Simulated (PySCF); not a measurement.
**C₃H₁₂FNSi₂: density, localisation and related maps**

Input

```
{"job": {"kind": "nmr", "xc": "PBE0", "basis": "pcSseg-1"}, "charge": 0, "multiplicity": 1}
C      2.537961    -0.783887     0.578349
N      1.280712    -0.687677    -0.134378
C      0.583552     0.574391     0.039370
C     -0.828269     0.372255    -0.496153
Si    -1.266180    -1.424021    -0.005765
Si    -2.030071     1.700558     0.096608
F     -1.374136     3.145680    -0.224867
H      2.340256    -0.713606     1.648190
H      2.993841    -1.750865     0.372209
H      3.249521     0.008261     0.305061
H      1.437985    -0.845599    -1.125588
H      1.098120     1.424213    -0.438512
H      0.546675     0.775445     1.114517
H     -0.789588     0.409246    -1.589919
H     -2.733769    -1.537179    -0.089359
H     -0.713025    -2.403638    -0.938764
H     -0.876281    -1.685129     1.375160
H     -2.188157     1.718879     1.543830
H     -3.278952     1.711924    -0.649183
```

Launched as:

```sh
OMP_NUM_THREADS=1 python probes_run.py task.json out
```

Geometry: GFN2-xTB.

These are results of PBE0/pcSseg-1, SCF density, gas phase, non-relativistic in PySCF, not measurements.

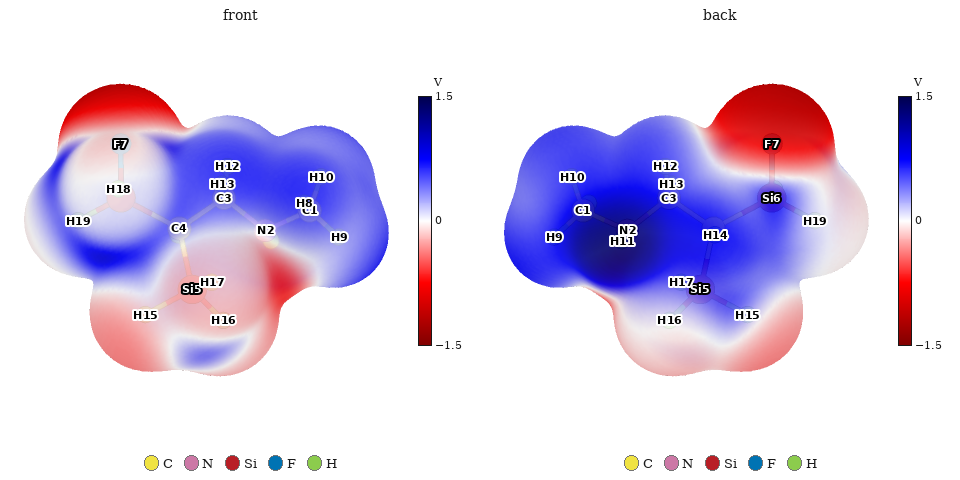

Figure 1. The molecular electrostatic potential painted on the density surface at 0.001 e/bohr³, seen from the front and from behind; red is negative and blue positive.

Describe the electrostatic potential map.

Answer. The most negative region (about −1.1 V) lies over F7, the most positive (about +1.3 V) over H11.

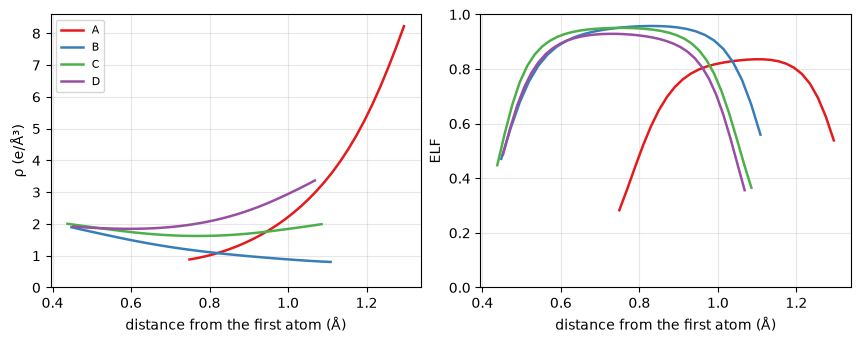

Figure 2. Electron density and electron localisation function along straight lines between neighbouring atoms. The curves leave out the atomic cores.

Which curve belongs to which contact (C–C, C–N, C–Si and Si–F)? The first atom named is at distance zero.

Answer. Curve A: Si–F (1.62 Å): ρ is about 1 e/Å³ halfway; the ELF peaks at about 0.85 in the valence shell of F, 0.5 Å from its nucleus, and is about 0.50 at the midpoint. Curve B: C–Si (1.89 Å): ρ at the midpoint is about 0.94 e/Å³; the ELF peaks at about 0.95 between the atoms, as expected for localised, covalent bonding. Curve C: C–C (1.52 Å): ρ at the midpoint is about 1.6 e/Å³; the ELF peaks at about 0.95 between the atoms: a covalent bond. Curve D: C–N (1.45 Å): the density is about 1.9 e/Å³ at the midpoint; the ELF peaks at about 0.95 between the atoms; a shared electron pair.

Run time: the PBE0/pcSseg-1 NMR shielding run behind this (19 atoms in its input) needed 73 s (wall time) on one thread of Arm Neoverse N1, with a peak memory of 0.86 GiB. The host was shared with other jobs.
